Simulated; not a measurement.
# Simulated STM of Cu(100)-p(2x2)-Fe surface alloy

What would an STM show on Cu(100)-p(2x2)-Fe surface alloy at several biases?

Main program and level: unnamed code; plane-wave DFT, PBEsol, built-in PAW, in the first sound run; inputs show where later runs differ.

## 1. The structure

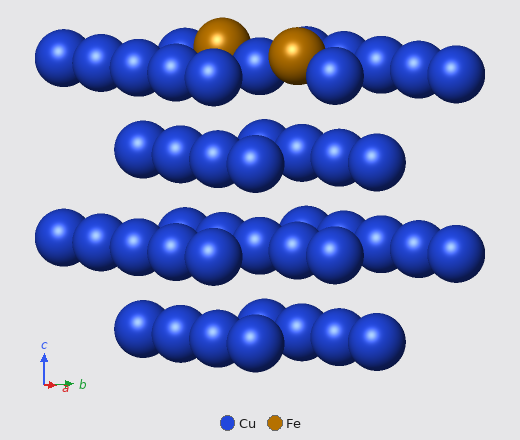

The starting structure, seen from the side, with the c axis up (copper blue, iron orange). 2×1×1 cells are drawn. Some periodic images of atoms are drawn too.

The cell holds 16 atoms: 15 Cu and 1 Fe. Cell: a = 5.105 Å, b = 5.105 Å, c = 22.715 Å, α = 90.0°, β = 90.0°, γ = 90.0°. Vacuum lies along c.

## 2. Relaxing the slab

The structure is relaxed first, because levels and dipoles at a surface follow the positions of the outer atoms.

input.yaml

```yaml
crystal:
  lattice:
    - [5.1053109602, 0.0, 0.0]
    - [0.0, 5.1053109602, 0.0]
    - [0.0, 0.0, 22.715]
  atoms:
    - { symbol: Cu, position: [0.25, 0.25, 0.3742020691] }
    - { symbol: Cu, position: [0.25, 0.75, 0.3742020691] }
    - { symbol: Cu, position: [0.75, 0.25, 0.3742020691] }
    - { symbol: Cu, position: [0.75, 0.75, 0.3742020691] }
    - { symbol: Cu, position: [0.0, 0.0, 0.4536649791] }
    - { symbol: Cu, position: [0.0, 0.5, 0.4536649791] }
    - { symbol: Cu, position: [0.5, 0.0, 0.4536649791] }
    - { symbol: Cu, position: [0.5, 0.5, 0.4536649791] }
    - { symbol: Cu, position: [0.25, 0.25, 0.5331278891] }
    - { symbol: Cu, position: [0.25, 0.75, 0.5331278891] }
    - { symbol: Cu, position: [0.75, 0.25, 0.5331278891] }
    - { symbol: Cu, position: [0.75, 0.75, 0.5331278891] }
    - { symbol: Cu, position: [0.0, 0.0, 0.612590799] }
    - { symbol: Cu, position: [0.0, 0.5, 0.612590799] }
    - { symbol: Cu, position: [0.5, 0.0, 0.612590799] }
    - { symbol: Fe, position: [0.5, 0.5, 0.6257979309], spin: 3.0 }
magnetization:
  spin_polarized: true
kpoints:
  mp_grid: { grid: [6, 6, 1] }
hamiltonian:
  xc: pbesol
scf:
  occupations: { method: fermi_dirac, width: 0.1 }
  convergence: { dr2_threshold: 1.0e-08 }
efield:
  axis: 3
  dipole_correction: true
  ramp_position: 0.97
  ramp_width: 0.06
relax:
  f_tol: 0.015
  max_steps: 90
  constraints: [{ sites: [0, 1, 2, 3, 4, 5, 6, 7] }]
output:
  write_potential: true
  write_density: true
  volumetric_format: npy
```

On the command line:

```sh
$ dft run input.yaml --threads 4 --pin off --max-ram 12288MiB --backend cpu --events-out ev --progress --plain --runs-dir out
```

Numbers of over 12 decimals in the logs are rounded to 6 here.

What it wrote:

```text
Engine: dft, x86_64-unknown-linux-gnu
Pseudopotentials: kind: paw
Pseudopotential: Cu, paw, valence charge 19, recommended cutoff 420 eV (normal), Cu.paw
Pseudopotential: Fe, paw, valence charge 16, recommended cutoff 420 eV (normal), Fe.paw
Functional definition: PBEsol
  exchange = pbesol_x
  correlation = pbesol_c
Crystal: 16 atoms, lattice volume = 592.048 Å³
Basis set: ecut = 420 eV, 11555 PW (Γ), exchange–correlation on 72×72×320 points (8 copies of the dense FFT grid, shifted against one another)
Bands: 183, of which v1, the nominal top of the filled ones, is band 151 counted from 1 (150 counted from 0)
Symmetry: 8 space group operations
k-points: 10 of 36
Non-local potential: Cu, projectors of the file, l = 0: 3, l = 1: 2, l = 2: 3, l = 3: 1
Non-local potential: Fe, projectors of the file, l = 0: 3, l = 1: 2, l = 2: 3, l = 3: 1
PAW form: soft (Blöchl's): semilocal exchange-correlation on the pseudo side does not see the compensation charge
PAW frozen core: Cu, regenerated for the run's functional, and the local potential with it (the file was generated under x = pbe(κ = 0.804, μ = 0.219515), c = pbe(β = 0.066725))
PAW frozen core: Fe, regenerated for the run's functional, and the local potential with it (the file was generated under x = pbe(κ = 0.804, μ = 0.219515), c = pbe(β = 0.066725))
PAW one-centre angular grid: Cu, 590 points (default); XC on 64 Gauss nodes
PAW one-centre angular grid: Fe, 590 points (default); XC on 64 Gauss nodes
Initial density: superposition of atomic densities (neutral atoms: chi_scale 0, normalization atom)
Starting moments: Σ|m| = 3 μB on 1 of 16 sites
Initial wavefunctions: pseudopotential atomic-orbital guess
Functional: x = pbesol(κ = 0.804, μ = 0.123457), c = pbesol(β = 0.046)
SCF iter   1: F=—  HF=-103287.455172 eV  |F-HF|=—  |Δ(HF+E_count)|=         —  Δρ=8.03e-2 (↑7.66e-2 ↓8.03e-2)  dr2=9.62e1  dr2_m=1.48e-1  M=3.147 μB ∫|m|=3.448 μB  β_m=1.00  ethr=3.10e-3  p=-0.000 e·Å  D=-7.92e-8 V/Å  ΔV_dip=0.00 eV  dr2_dipole=1.00e0  V_vac-E_F(+/−)=4.52/4.52 eV  ⟨swp⟩=8.8  Hψ=16217  notcnv=0  defer=153
Mixer restart at iter 1: flushing history
efield: sawtooth ramp at fractional position 0.9700 (set: `efield.ramp_position`, or a place that a band, a saddle search or an elastic batch's reference lends), width 0.0600; the density the first Hamiltonian is built on has a dipole p = -0.000 e·Å; the dipole correction subtracts the counter field D = -7.92e-8 V/Å, which shifts the + side's vacuum level by +0.00 eV against the − side's; the planar-averaged density in the ramp window peaks in size at 3.8e-5 e/Å³
preconditioner: auto → LDOS  [metal: Δε(μ)=0.043 eV  Ē_g=7.026 eV  σ=0.100 eV  W_gap=0.11  n_scr=128 (ndim 8)  ℏωp=20.1 eV  f_vac=0.620  D(μ)=12.29/eV (n_scr^D=86)]
spin=Collinear: LDOS preconditioning applied to the charge; magnetization (m = ρ↑ − ρ↓) channel mixes plain (no charge-response kernel on spin).
SCF iter   2: F=—  HF=-103273.616781 eV  |F-HF|=—  |Δ(HF+E_count)|=    1.38e1  Δρ=1.29e-2 (↑1.29e-2 ↓1.12e-2)  dr2=5.35e0  dr2_m=3.07e-2  M=2.945 μB ∫|m|=3.434 μB  β_m=0.29  ethr=3.10e-3  p=0.012 e·Å  D=3.73e-3 V/Å  ΔV_dip=-0.08 eV  dr2_dipole=4.06e-1  V_vac-E_F(+/−)=4.47/4.55 eV  ⟨swp⟩=3.1  Hψ=9313  notcnv=0  defer=326
density mixer auto → msr1: a metal under ldos (density of states about μ 1.05 of a free-electron gas's, 128 screened modes)
SCF iter   3: F=—  HF=-103273.008902 eV  |F-HF|=—  |Δ(HF+E_count)|=   6.08e-1  Δρ=1.33e-2 (↑1.33e-2 ↓1.18e-2)  dr2=5.26e0  dr2_m=1.92e-2  M=3.044 μB ∫|m|=3.524 μB  β_m=0.41  ethr=1.78e-3  p=0.010 e·Å  D=2.93e-3 V/Å  ΔV_dip=-0.07 eV  dr2_dipole=1.79e-1  V_vac-E_F(+/−)=4.37/4.43 eV  ⟨swp⟩=2.0  Hψ=6082  notcnv=0  defer=346
SCF iter   4: F=—  HF=-103272.974083 eV  |F-HF|=—  |Δ(HF+E_count)|=   3.48e-2  Δρ=5.54e-3 (↑5.54e-3 ↓4.80e-3)  dr2=1.11e0  dr2_m=6.54e-3  M=3.122 μB ∫|m|=3.665 μB  β_m=0.40  ethr=1.75e-3  p=0.015 e·Å  D=4.47e-3 V/Å  ΔV_dip=-0.10 eV  dr2_dipole=1.95e-3  V_vac-E_F(+/−)=4.26/4.36 eV  ⟨swp⟩=2.0  Hψ=4399  notcnv=0  defer=350
SCF iter   5: F=—  HF=-103272.964575 eV  |F-HF|=—  |Δ(HF+E_count)|=   9.51e-3  Δρ=3.35e-3 (↑3.12e-3 ↓3.35e-3)  dr2=3.04e-1  dr2_m=5.41e-3  M=3.158 μB ∫|m|=3.694 μB  β_m=0.39  ethr=3.69e-4  p=0.019 e·Å  D=5.77e-3 V/Å  ΔV_dip=-0.13 eV  dr2_dipole=9.73e-4  V_vac-E_F(+/−)=4.38/4.51 eV  ⟨swp⟩=2.2  Hψ=5853  notcnv=0  defer=342
SCF iter   6: F=—  HF=-103272.997384 eV  |F-HF|=—  |Δ(HF+E_count)|=   3.28e-2  Δρ=1.32e-3 (↑9.14e-4 ↓1.32e-3)  dr2=2.23e-2  dr2_m=2.18e-3  M=3.189 μB ∫|m|=3.719 μB  β_m=0.55  ethr=1.01e-4  p=0.021 e·Å  D=6.51e-3 V/Å  ΔV_dip=-0.15 eV  dr2_dipole=1.64e-3  V_vac-E_F(+/−)=4.49/4.64 eV  ⟨swp⟩=2.0  Hψ=5447  notcnv=0  defer=343
SCF iter   7: F=—  HF=-103273.010933 eV  |F-HF|=—  |Δ(HF+E_count)|=         —  Δρ=8.71e-4 (↑5.45e-4 ↓8.71e-4)  dr2=7.10e-3  dr2_m=1.10e-3  M=3.207 μB ∫|m|=3.737 μB  β_m=0.55  ethr=7.41e-6  p=0.021 e·Å  D=6.55e-3 V/Å  ΔV_dip=-0.15 eV  dr2_dipole=1.93e-4  V_vac-E_F(+/−)=4.52/4.67 eV  ⟨swp⟩=2.1  Hψ=5728  notcnv=0  defer=347
SCF iter   8: F=—  HF=-103273.011665 eV  |F-HF|=—  |Δ(HF+E_count)|=   7.31e-4  Δρ=4.12e-4 (↑4.12e-4 ↓4.04e-4)  dr2=2.53e-3  dr2_m=2.24e-5  M=3.200 μB ∫|m|=3.727 μB  β_m=0.49  ethr=2.36e-6  p=0.022 e·Å  D=6.81e-3 V/Å  ΔV_dip=-0.15 eV  dr2_dipole=1.59e-6  V_vac-E_F(+/−)=4.54/4.69 eV  ⟨swp⟩=2.0  Hψ=5849  notcnv=0  defer=349
SCF iter   9: F=—  HF=-103273.011384 eV  |F-HF|=—  |Δ(HF+E_count)|=   2.80e-4  Δρ=2.08e-4 (↑1.62e-4 ↓2.08e-4)  dr2=5.13e-4  dr2_m=2.33e-5  M=3.203 μB ∫|m|=3.730 μB  β_m=0.47  ethr=8.39e-7  p=0.022 e·Å  D=6.68e-3 V/Å  ΔV_dip=-0.15 eV  dr2_dipole=3.67e-6  V_vac-E_F(+/−)=4.54/4.69 eV  ⟨swp⟩=2.1  Hψ=5707  notcnv=0  defer=349
SCF iter  10: F=—  HF=-103273.011434 eV  |F-HF|=—  |Δ(HF+E_count)|=   4.91e-5  Δρ=9.45e-5 (↑5.37e-5 ↓9.45e-5)  dr2=7.20e-5  dr2_m=7.13e-6  M=3.203 μB ∫|m|=3.730 μB  β_m=0.49  ethr=1.70e-7  p=0.022 e·Å  D=6.75e-3 V/Å  ΔV_dip=-0.15 eV  dr2_dipole=1.37e-6  V_vac-E_F(+/−)=4.54/4.70 eV  ⟨swp⟩=2.0  Hψ=5319  notcnv=0  defer=349
SCF iter  11: F=—  HF=-103273.011478 eV  |F-HF|=—  |Δ(HF+E_count)|=   4.44e-5  Δρ=4.45e-5 (↑3.35e-5 ↓4.45e-5)  dr2=1.78e-5  dr2_m=2.40e-6  M=3.204 μB ∫|m|=3.730 μB  β_m=0.50  ethr=2.39e-8  p=0.022 e·Å  D=6.66e-3 V/Å  ΔV_dip=-0.15 eV  dr2_dipole=1.65e-6  V_vac-E_F(+/−)=4.55/4.70 eV  ⟨swp⟩=2.0  Hψ=5526  notcnv=0  defer=349
[...]
SCF iter   7: F=—  HF=-103273.323962 eV  |F-HF|=—  |Δ(HF+E_count)|=   1.34e-6  Δρ=5.75e-6 (↑5.75e-6 ↓5.50e-6)  dr2=3.60e-7  dr2_m=9.15e-8  M=3.071 μB ∫|m|=3.630 μB  β_m=0.61  ethr=1.68e-9  p=0.010 e·Å  D=3.17e-3 V/Å  ΔV_dip=-0.07 eV  dr2_dipole=3.87e-8  V_vac-E_F(+/−)=4.63/4.71 eV  ⟨swp⟩=2.8  Hψ=5849  notcnv=0  defer=360
SCF iter   8: F=—  HF=-103273.323964 eV  |F-HF|=—  |Δ(HF+E_count)|=   2.54e-6  Δρ=7.20e-6 (↑5.87e-6 ↓7.20e-6)  dr2=5.90e-7  dr2_m=1.48e-8  M=3.071 μB ∫|m|=3.630 μB  β_m=0.61  ethr=1.20e-10  p=0.010 e·Å  D=3.16e-3 V/Å  ΔV_dip=-0.07 eV  dr2_dipole=2.29e-9  V_vac-E_F(+/−)=4.63/4.71 eV  ⟨swp⟩=2.3  Hψ=6558  notcnv=0  defer=360
SCF iter   9: F=—  HF=-103273.323965 eV  |F-HF|=—  |Δ(HF+E_count)|=   2.93e-7  Δρ=2.29e-6 (↑2.29e-6 ↓2.14e-6)  dr2=6.79e-8  dr2_m=2.93e-9  M=3.071 μB ∫|m|=3.630 μB  β_m=0.53  ethr=1.20e-10  p=0.010 e·Å  D=3.16e-3 V/Å  ΔV_dip=-0.07 eV  dr2_dipole=5.43e-10  V_vac-E_F(+/−)=4.63/4.71 eV  ⟨swp⟩=2.0  Hψ=5682  notcnv=0  defer=360
SCF iter  10: F=—  HF=-103273.323965 eV  |F-HF|=—  |Δ(HF+E_count)|=  9.17e-10  Δρ=8.22e-7 (↑8.04e-7 ↓8.22e-7)  dr2=6.54e-9  dr2_m=1.67e-9  M=3.071 μB ∫|m|=3.630 μB  β_m=0.65  ethr=2.26e-11  p=0.010 e·Å  D=3.16e-3 V/Å  ΔV_dip=-0.07 eV  dr2_dipole=2.56e-10  V_vac-E_F(+/−)=4.63/4.71 eV  ⟨swp⟩=2.0  Hψ=5333  notcnv=0  defer=360
SCF iter  11: F=—  HF=-103273.323965 eV  |F-HF|=—  |Δ(HF+E_count)|=   2.46e-8  Δρ=1.01e-6 (↑8.77e-7 ↓1.01e-6)  dr2=1.51e-8  dr2_m=4.09e-10  M=3.071 μB ∫|m|=3.630 μB  β_m=0.65  ethr=2.17e-12  p=0.010 e·Å  D=3.16e-3 V/Å  ΔV_dip=-0.07 eV  dr2_dipole=8.84e-10  V_vac-E_F(+/−)=4.63/4.71 eV  ⟨swp⟩=3.0  Hψ=7168  notcnv=0  defer=360
SCF iter  12: F=-103273.323965 eV  HF=-103273.323965 eV  |F-HF|=7.42e-9  |Δ(HF+E_count)|=   5.38e-9  Δρ=8.33e-7 (↑3.80e-7 ↓8.33e-7)  dr2=9.69e-9  dr2_m=5.23e-10  M=3.071 μB ∫|m|=3.630 μB  ethr=2.17e-12  p=0.010 e·Å  D=3.16e-3 V/Å  ΔV_dip=-0.07 eV  dr2_dipole=9.23e-10  V_vac-E_F(+/−)=4.63/4.71 eV  ⟨swp⟩=6.2  Hψ=22252  notcnv=0
SCF 4 converged in 12 iterations: F = -103273.323965 eV  dr2 = 9.69e-9
relax step   4: F+E_penalty+E_count = -103273.32396465 eV  Δ(F+E_penalty+E_count) = -3.674e-3 eV  max|allowed force component| = 1.165e-2 eV/Å  Δτ_max = 0.0205 Å  (12 SCF iters, accepted)
NSCF: frozen V_eff on 10 k-points
the band table was solved once a step of the walk had ended and its energy, with any forces and stress, was formed, with the checks that follow a solve (17094 applications of the Hamiltonian). They found nothing against the state; the energy, forces and stress were not computed again (output.eigenvalues in the input reference)
WARN: The output density's exchange-correlation potential varies sharply where the density is thin. Do not read a vacuum level from v_tot or v_xc, or from such a field of the output density. On a cell that repeats whose density bears no net charge and no dipole along the vacuum's axis use v_es (v_loc + v_h of the components); under efield.dipole_correction with no amplitude use v_es + v_field, which holds any externa [...]
SCF converged after 12 iterations
Magnetization: 3.0710 μB (152.0355 up, 148.9645 down)
Absolute magnetization: 3.6422 μB (∫|ρ↑−ρ↓|, with the PAW one-centre terms)
Spin contamination: 0.5219 ħ² per cell (⟨S²⟩ above its minimum at these occupations)
Per-site moments (μB) at R_I (Å): [(-5.493794339551384e-6, 1.052970), (-5.493794339609798e-6, 1.052970), (-5.493794339641814e-6, 1.052970), (-5.493794339592548e-6, 1.052970), (-0.00042237, 1.041312), (-0.0032814, 1.040728), (-0.0032814, 1.040728), (-0.00653391, 1.040143), (0.018790, 1.020421), (0.018790, 1.020421), (0.018790, 1.020421), (0.018790, 1.020421), (-0.011261, 1.029831), (0.045979, 1.020421), (0.045979, 1.020421), (2.907042, 1.036896)]
Free energy (F): -103273.323965 eV
Harris-Foulkes:  -103273.323965 eV  (|F-HF|=7.42e-9)
Internal energy: -103273.035778 eV  (E = F + TS)
E sigma→0 (E₀):  -103273.179871 eV
Entropy (-TS):   -0.288186 eV (-18.012 meV/atom)
Fermi energy:    2.201676 eV
Dipole field:    D = 0.003185 V/Å  (p = 0.010420 e·Å, saw-weighted, corrected)
Work function:   Φ+ = 4.6334 eV   Φ− = 4.7058 eV
Levels:          The Fermi level and band energies are counted from a zero that moves with the ramp; work functions are not
--- Per-component energies (eV) ---
  E_band       = -9951.985129
  E_kinetic    = 4844.147674
  E_local      = -642957.869033  (includes V_loc(G=0)·N_el)
  E_nonlocal   = 6120.301506
  E_hartree    = 315492.457648
  E_xc         = -1439.559246
  E_vxc        = -1864.886470  (∫ρ·V_xc dr)
  E_paw        = -25751.996237  (= ΣΔE_a)
  E_vpaw       = -7078.811508  (= ΣTr[D̂ρ^β])
  E_aug_tail   = 0.004781  (compensation charges beyond the density's cutoff)
  E_efield     = 0.000017  (sawtooth field / dipole correction)
  E_vefield    = 0.211161  (∫n·V_field dr)
  E_ewald      = 240416.204877
  E_core_change = 3.272235  (= ΣΔE_core)
  E_smearing   = -0.288186  (= −TS)
  E_closure    = 0.000000  (closes the sum)
  Σ components = -103273.323965   (vs F -103273.323965, Δ=0.00e0)
--- Forces (eV/Å), atoms counted from 1 ---
  atom   1  Cu    -0.01003120    -0.01003120     0.42233746
  atom   2  Cu    -0.01003120     0.01003120     0.42233746
  atom   3  Cu     0.01003120    -0.01003120     0.42233746
  atom   4  Cu     0.01003120     0.01003120     0.42233746
  atom   5  Cu    -0.00000000     0.00000000    -0.44861122
  atom   6  Cu    -0.00000000     0.00000000    -0.40470283
  atom   7  Cu    -0.00000000     0.00000000    -0.40470283
  atom   8  Cu     0.00000000     0.00000000    -0.39921183
  atom   9  Cu    -0.00401062    -0.00401062    -0.00455364
  atom  10  Cu    -0.00401062     0.00401062    -0.00455364
  atom  11  Cu     0.00401062    -0.00401062    -0.00455364
  atom  12  Cu     0.00401062     0.00401062    -0.00455364
  atom  13  Cu    -0.00000000     0.00000000    -0.00099419
  atom  14  Cu    -0.00000000     0.00000000    -0.01165132
  atom  15  Cu     0.00000000     0.00000000    -0.01165132
  atom  16  Fe     0.00000000     0.00000000     0.01035065
  max |Σ_I F_I| component: 3.96e-5 eV/Å
--- Band table (eV; the first three rows and the last of 20) ---
  k-point 0 ↑: bands = [... 147 lower, 1.7618, 1.8491, 1.8491, 1.8572, 1.8818, 2.0569, 2.0569, 2.1615, ... 28 higher]
  k-point 1 ↑: bands = [... 147 lower, 1.0415, 1.0474, 2.0395, 2.0527, 2.0827, 2.3667, 2.3921, 2.4414, ... 28 higher]
  k-point 2 ↑: bands = [... 147 lower, 0.8036, 0.8322, 1.7750, 2.3844, 2.4403, 2.7053, 3.1761, 3.2101, ... 28 higher]
  k-point 9 ↓: bands = [... 147 lower, 1.9716, 1.9898, 1.9898, 2.2150, 2.2194, 2.7977, 2.7977, 3.1488, ... 28 higher]
--- Relaxed structure (4 steps of the walk, 4 accepted, 0 SCFs on fresh bases) ---
  F+E_penalty+E_count = -103273.32396465 eV   max|allowed force component| = 1.165e-2 eV/Å
  atoms:
    - { symbol: Cu, position: [0.25, 0.25, 0.3742020691] }
    - { symbol: Cu, position: [0.25, 0.750000, 0.3742020691] }
    - { symbol: Cu, position: [0.750000, 0.25, 0.3742020691] }
    - { symbol: Cu, position: [0.750000, 0.750000, 0.3742020691] }
    - { symbol: Cu, position: [0.0, 0.0, 0.453665] }
    - { symbol: Cu, position: [0.0, 0.5, 0.453665] }
    - { symbol: Cu, position: [0.5, 0.0, 0.453665] }
    - { symbol: Cu, position: [0.5, 0.5, 0.453665] }
    - { symbol: Cu, position: [0.250274, 0.250274, 0.531269] }
    - { symbol: Cu, position: [0.250274, 0.749726, 0.531269] }
    - { symbol: Cu, position: [0.749726, 0.250274, 0.531269] }
    - { symbol: Cu, position: [0.749726, 0.749726, 0.531269] }
    - { symbol: Cu, position: [0, 0.0, 0.607108] }
    - { symbol: Cu, position: [0, 0.5, 0.605738] }
    - { symbol: Cu, position: [0.5, 0.0, 0.605738] }
    - { symbol: Fe, position: [0.5, 0.5, 0.608377] }
```

The job ended after 4.1 min (4 threads of Intel Xeon Platinum 8488C (Sapphire Rapids), shared host; peak memory 3 GiB; 16 min of CPU time).

Relaxation path:

```tsv
step	energy less that of the first step (eV)	largest force component (eV/Å)
1	0.0000	1.1478
2	-0.2165	0.6605
3	-0.3088	0.0898
4	-0.3125	0.0117
```

The run keeps the 8 symmetry operations that it works with, so distortions that break them were not tested.

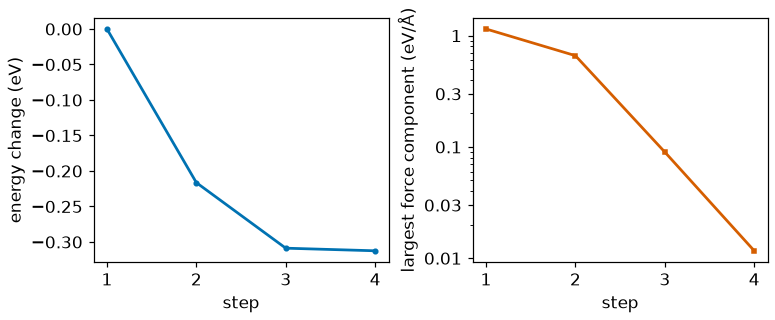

Energy and largest force along the relaxation.

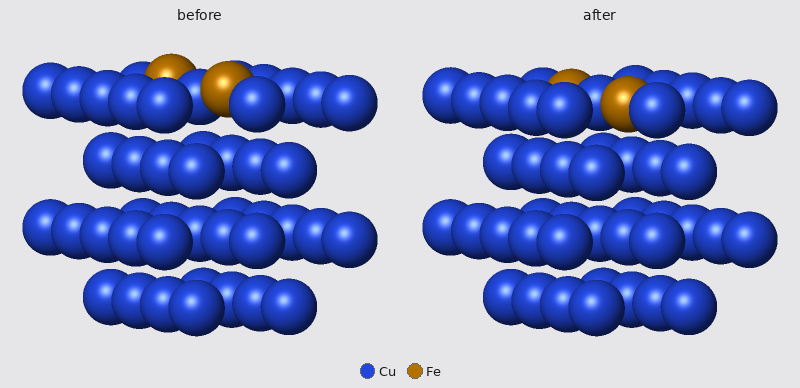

The structure before and after the relaxation, drawn at the same scale.

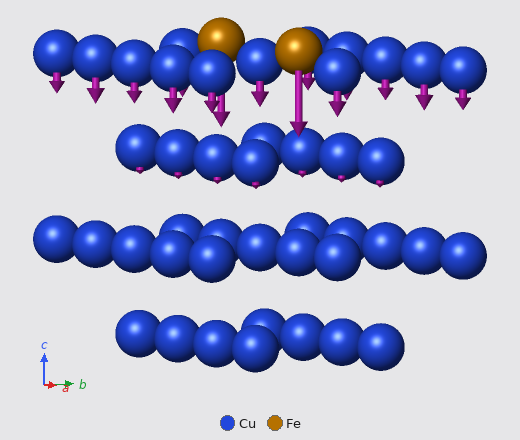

Displacements in the relaxation, exaggerated; the longest in the cell stands for 0.40 Å. 2×1×1 cells are drawn. Some periodic images of atoms are drawn too.

The atoms that moved most (Å):

```tsv
atom	dx	dy	dz	length
Fe16	0.000	0.000	-0.396	0.396
Cu14	0.000	0.000	-0.156	0.156
Cu15	0.000	0.000	-0.156	0.156
Cu13	0.000	0.000	-0.125	0.125
Cu12	-0.001	-0.001	-0.042	0.042
Cu10	0.001	-0.001	-0.042	0.042
Cu11	-0.001	0.001	-0.042	0.042
Cu9	0.001	0.001	-0.042	0.042
```

This step gave:

- energy at zero smearing: -103273.1799 eV
- total moment: 3.071 μB
- work function, upper face: 4.633 eV
- work function, lower face: 4.706 eV
- dipole along the normal: 0.01042 e·Å
- step between the vacuum levels: -0.07236 eV

Site moment by atom:

```tsv
atom	site moment (μB)
Cu1	0.00
Cu2	0.00
Cu3	0.00
Cu4	0.00
Cu5	0.00
Cu6	0.00
Cu7	0.00
Cu8	-0.01
Cu9	0.02
Cu10	0.02
Cu11	0.02
Cu12	0.02
Cu13	-0.01
Cu14	0.05
Cu15	0.05
Fe16	2.91
```

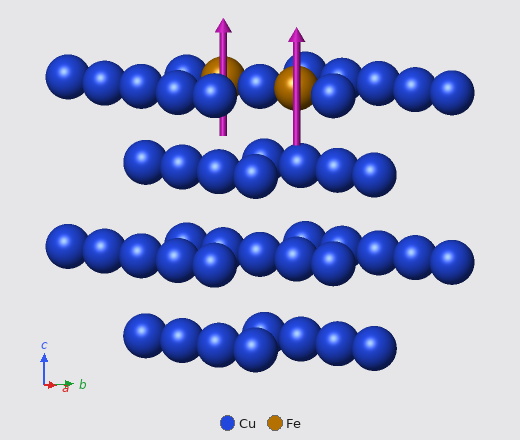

Site moment as arrows, the longest 2.91 μB. Up and down stand for the sign. Arrows give size and sign along the axis of quantisation, drawn up and down the page. 2×1×1 cells are drawn. Some periodic images of atoms are drawn too.

The relaxation took 4 steps and lowered the energy by 0.31 eV; the largest force on the free atoms ends at 0.012 eV/Å.

The work function of the upper face is 4.63 eV.

(Continued in part 2 of 3.)

[Logs are printed without paths, hosts, clocks, repeated set-up lines and the standing remarks that a program may print on its own settings, such as how far it seeks lower states.]

[Hosts, paths, dates, database ids (printed as entryN), source tags and the programs' standing remarks are cut or masked in the printed files.]
